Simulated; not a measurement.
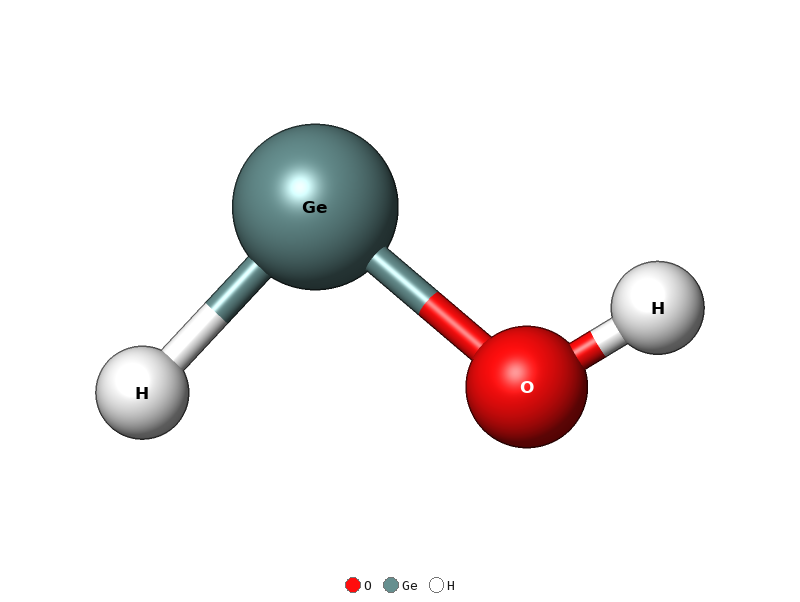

The geometry was computed by an optimisation with PBE-D4/def2-SVP. No frequency run is at hand to confirm it as a minimum. Level of theory: RKS PBE-D4/def2-SVP.

Q: What is the dipole moment?

A: 1.46 D.

The run behind this (4 atoms in its input) needed 3.1 s on 2 threads of AMD EPYC 7R13. The host was shared with other jobs. The program was a development build.
